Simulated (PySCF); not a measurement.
```xyz
20

C    -0.5100    2.4292   -0.7616
C    -0.0091    1.5384    0.0789
Si    0.2074   -0.2980   -0.2961
C    -1.2106   -1.3214    0.4510
C    -2.5697   -0.8514   -0.0471
N     1.6361   -0.7839    0.5355
C     2.9185   -0.1664    0.2963
H    -0.6397    3.4700   -0.5028
H    -0.8156    2.1554   -1.7591
H     0.2801    1.8761    1.0681
H     0.2239   -0.4822   -1.7634
H    -1.0874   -2.3760    0.2017
H    -1.1879   -1.2547    1.5391
H    -3.3760   -1.4383    0.3911
H    -2.7286    0.1932    0.2108
H    -2.6324   -0.9426   -1.1288
H     1.7350   -1.7599    0.7718
H     2.7637    0.8958    0.1209
H     3.4326   -0.5832   -0.5771
H     3.5645   -0.2896    1.1677
```

Geometry: GFN2-xTB.

Theory: B3LYP/def2-SVPD, SCF density, gas phase in PySCF.

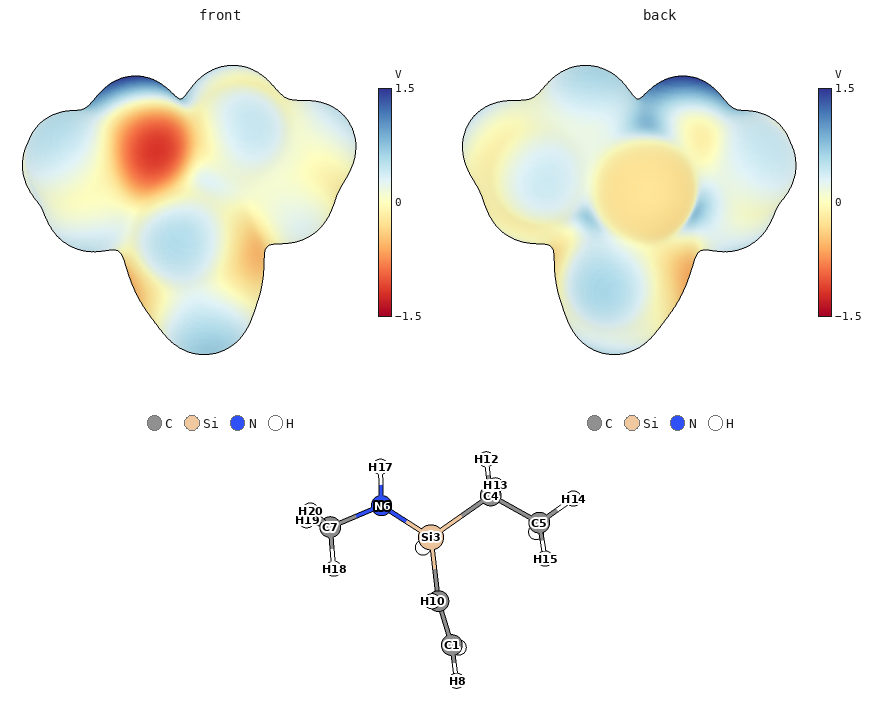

C5H13NSi. The electrostatic potential painted on the density surface at 0.002 e/bohr³, seen from the front and from behind; the colour scale runs from red (negative) to blue (positive). The bare structure is drawn below in the same view.

Describe the electrostatic potential map.

The most negative region (about −1.1 V, or −25 kcal/mol for a unit charge) lies over N6, the most positive (about +1.4 V, or +32 kcal/mol for a unit charge) over H17. N6 is a likely acceptor of a hydrogen bond.

How polar is the molecule by this calculation?

Its dipole moment is 0.61 D.

The TDDFT B3LYP/def2-SVPD run behind this (20 atoms in its input) needed 76 s of wall time on one thread of Arm Neoverse V1, with a peak memory of 0.96 GiB. The host was shared with other jobs, which can slow a run.
